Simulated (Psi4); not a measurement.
**MP2/def2-SVP run of Si2H4ClF (SMILES F[SiH]([SiH3])Cl)**

What is the vertical singlet–triplet gap of Si2H4ClF at MP2/def2-SVP? 

Program for the calculation: Psi4 1.11.

## 1. The system as given

Si2H4ClF: 8 atoms, total charge 0, spin state singlet. SMILES: `F[SiH]([SiH3])Cl`. The shape is that of a PBE0-D4/def2-TZVP optimisation.

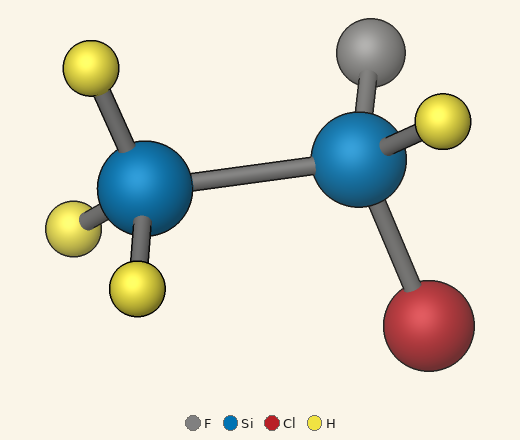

Viewed from a chosen angle; fluorine grey, silicon blue, chlorine red, hydrogen yellow.

## 2. The energy at MP2/def2-SVP

clfh4si2.xyz reads:

```xyz
8
ClFH4Si2
F     -1.329000     1.796800     0.161200
Si    -0.382900     0.812800    -0.667700
Si     0.539000    -0.793000     0.761300
Cl    -1.534100    -0.130100    -2.075900
H      0.596600     1.655400    -1.392300
H      1.355700    -0.131100     1.812300
H      1.403500    -1.693800    -0.044400
H     -0.556600    -1.574100     1.389600
```

job.py reads:

```python
import psi4

psi4.set_memory(1600000000)
psi4.set_num_threads(1)
psi4.set_output_file('run.log', False)

with open('clfh4si2.xyz') as f:
    atoms = ''.join(f.readlines()[2:])
molecule = psi4.geometry('0 1\n' + atoms + 'symmetry c1\nno_reorient\nno_com')

options = {'basis': 'def2-SVP', 'puream': True, 'e_convergence': 1e-09, 'd_convergence': 1e-08, 'scf_type': 'pk', 'num_frozen_docc': 16, 'mp2_type': 'conv'}
psi4.set_options(options)

result = psi4.energy('mp2')
print(f'mp2 energy: {result:.10f} Eh')
for k, v in sorted(psi4.core.scalar_variables().items()):
    print(f'{k:45s} {v:18.10f}')
```

Started as:

```console
python job.py
```

run.log, shortened:

```text
[...]
  Running in c1 symmetry.
[...]
  Nuclear repulsion =  276.204993495700592
[...]
  Multiplicity = 1
[...]
  Nalpha       = 29
  Nbeta        = 29
[...]
    Number of basis functions: 88
[...]
   @RHF iter   1: -1138.76263482754962   -6.53088e-01   3.66532e-03 DIIS/ADIIS
[...]
   @RHF iter  11: -1138.82592593830987   -6.82121e-13   2.80128e-09 DIIS
[...]
    Orbital Energies [Eh]
    ---------------------
    Doubly Occupied:
       1A   -104.795907     2A    -68.842720     3A    -68.766454
       4A    -26.290819     5A    -10.560782     6A     -8.035246
       7A     -8.032748     8A     -8.032661     9A     -6.207625
      10A     -6.141857    11A     -4.319284    12A     -4.317885
      13A     -4.316378    14A     -4.251810    15A     -4.251589
      16A     -4.251565    17A     -1.574618    18A     -1.106308
      19A     -0.787248    20A     -0.733617    21A     -0.683075
      22A     -0.678616    23A     -0.627555    24A     -0.533012
      25A     -0.506111    26A     -0.500536    27A     -0.492574
      28A     -0.476192    29A     -0.415502
[...]
  @RHF Final Energy: -1138.82592593830987
   => Energetics <=
    Nuclear Repulsion Energy =            276.2049934957005917
    One-Electron Energy =               -2129.0012432574862942
    Two-Electron Energy =                 713.9703238234760647
    Total Energy =                      -1138.8259259383096378
[...]
 Multipole Moments:
 ------------------------------------------------------------------------------------
     Multipole            Electronic (a.u.)      Nuclear  (a.u.)        Total (a.u.)
 ------------------------------------------------------------------------------------
 L = 1.  Multiply by 2.5417464519 to convert [e a0] to [Debye]
 Dipole X            :         63.1569153          -62.4669758            0.6899396
 Dipole Y            :        -23.8270555           23.6085375           -0.2185181
 Dipole Z            :         58.3124314          -58.1353456            0.1770859
 Magnitude           :                                                    0.7450679
[...]
	SCS-MP2 Total Energy (a.u.)        : -1139.33645223123040
	SOS-MP2 Total Energy (a.u.)        : -1139.29634769377390
	SCSN-MP2 Total Energy (a.u.)       : -1139.03767789608037
[...]
	SOS-PI-MP2 Total Energy (a.u.)     : -1139.37475131968449
[...]
	MP2 Total Energy (a.u.)            : -1139.33825768023303
[...]
```

On the terminal:

```text
mp2 energy: -1139.3382576802 Eh
CURRENT CORRELATION ENERGY                         -0.5123317419
CURRENT ENERGY                                  -1139.3382576802
CURRENT REFERENCE ENERGY                        -1138.8259259383
DD SOLVATION ENERGY                                 0.0000000000
HF KINETIC ENERGY                                1138.5992708737
HF POTENTIAL ENERGY                             -2277.4251968120
HF TOTAL ENERGY                                 -1138.8259259383
HF VIRIAL RATIO                                     2.0001990648
MP2 CORRELATION ENERGY                             -0.5123317419
MP2 DOUBLES ENERGY                                 -0.5123317419
MP2 OPPOSITE-SPIN CORRELATION ENERGY               -0.3920181296
MP2 SAME-SPIN CORRELATION ENERGY                   -0.1203136124
MP2 SINGLES ENERGY                                  0.0000000000
MP2 TOTAL ENERGY                                -1139.3382576802
NUCLEAR REPULSION ENERGY                          276.2049934957
ONE-ELECTRON ENERGY                             -2129.0012432575
PCM POLARIZATION ENERGY                             0.0000000000
PE ENERGY                                           0.0000000000
SCF ITERATION ENERGY                            -1138.8259259383
SCF ITERATIONS                                     11.0000000000
SCF TOTAL ENERGY                                -1138.8259259383
SCS(N)-MP2 CORRELATION ENERGY                      -0.2117519578
SCS(N)-MP2 TOTAL ENERGY                         -1139.0376778961
SCS-MP2 CORRELATION ENERGY                         -0.5105262929
SCS-MP2 TOTAL ENERGY                            -1139.3364522312
SCS-MP2-VDW CORRELATION ENERGY                     -0.5619400120
SCS-MP2-VDW TOTAL ENERGY                        -1139.3878659503
SOS-MP2 CORRELATION ENERGY                         -0.4704217555
SOS-MP2 TOTAL ENERGY                            -1139.2963476938
SOS-PI-MP2 CORRELATION ENERGY                      -0.5488253814
SOS-PI-MP2 TOTAL ENERGY                         -1139.3747513197
TWO-ELECTRON ENERGY                               713.9703238235
```

Wall time 3.3 s (1 thread of AMD EPYC 9R45 (Zen 5), shared host); peak memory 0.43 GiB.

## 3. The triplet, same level

calc.inp reads:

```
memory 1600 mb

molecule m {
  0 3
  F
  Si 1 1.597009
  Si 2 2.338917 1 109.84143
  Cl 2 2.048743 1 107.90538 3 118.69745
  H 2 1.481364 1 107.16542 4 115.25127
  H 3 1.48651 2 110.04862 5 60.51712
  H 3 1.485918 6 109.49091 2 118.94799
  H 3 1.484997 7 109.86345 6 -120.78484
  symmetry c1
}

set {
  basis           def2-SVP
  reference       uhf
  puream          true
  e_convergence   1e-09
  d_convergence   1e-08
  scf_type        pk
  num_frozen_docc 16
  mp2_type        conv
  maxiter         100
}

energy('mp2')
```

Started as:

```console
psi4 calc.inp calc.out -n 1
```

calc.out, shortened:

```text
[...]
  Running in c1 symmetry.
[...]
  Nuclear repulsion =  276.205007975805472
[...]
  Multiplicity = 3
[...]
  Nalpha       = 30
  Nbeta        = 28
[...]
    Number of basis functions: 88
[...]
   @UHF iter   1: -1138.49567581038514   -3.86128e-01   3.84509e-03 ADIIS/DIIS
[...]
   @UHF iter  24: -1138.58795008332891   -1.11413e-11   7.10883e-09 DIIS
[...]
   @S^2 Observed:                2.009121838E+00
[...]
  @UHF Final Energy: -1138.58795008332891
   => Energetics <=
    Nuclear Repulsion Energy =            276.2050079758054721
    One-Electron Energy =               -2127.8112973139809583
    Two-Electron Energy =                 713.0183392548465235
    Total Energy =                      -1138.5879500833289057
  UHF NO Occupations:
  HONO-2 :   28  A 1.9979779
  HONO-1 :   29  A 1.0000000
[...]
 Multipole Moments:
 ------------------------------------------------------------------------------------
     Multipole            Electronic (a.u.)      Nuclear  (a.u.)        Total (a.u.)
 ------------------------------------------------------------------------------------
 L = 1.  Multiply by 2.5417464519 to convert [e a0] to [Debye]
 Dipole X            :          3.2447288           -3.6284265           -0.3836977
 Dipole Y            :          6.4063491           -6.9835394           -0.5771903
 Dipole Z            :         -3.2186164            3.7860362            0.5674199
 Magnitude           :                                                    0.8957332
[...]
	SCS-MP2 Total Energy (a.u.)        : -1139.09125274456756
	SOS-MP2 Total Energy (a.u.)        : -1139.04992691790085
	SCSN-MP2 Total Energy (a.u.)       : -1138.80615044812976
[...]
	SOS-PI-MP2 Total Energy (a.u.)     : -1139.12692305699625
[...]
	MP2 Total Energy (a.u.)            : -1139.09690825880602
[...]
```

It took 4.2 s on 1 thread of AMD EPYC 9R45 (Zen 5), shared host; peak memory 0.44 GiB.

## 4. What came out

At MP2/def2-SVP, 16 core orbitals frozen:

```
                                                           quantity           value
                                              singlet: total energy  -1139.33826 Eh
                       singlet: HOMO energy (Hartree–Fock orbitals)       -11.31 eV
                       singlet: LUMO energy (Hartree–Fock orbitals)         3.11 eV
                     singlet: HOMO–LUMO gap (Hartree–Fock orbitals)        14.42 eV
              singlet: correlation energy (16 core orbitals frozen)      -512.3 mEh
                                              triplet: total energy  -1139.09691 Eh
triplet: HOMO energy (Hartree–Fock orbitals) (highest over α and β)        -4.68 eV
 triplet: LUMO energy (Hartree–Fock orbitals) (lowest over α and β)        -2.73 eV
              triplet: correlation energy (16 core orbitals frozen)      -509.0 mEh
                         triplet: ⟨S²⟩ of the reference determinant           2.009
                   vertical energy of the triplet above the singlet        6.567 eV
```

What this shows: At this shape the triplet lies 6.57 eV (634 kJ/mol) above the singlet.
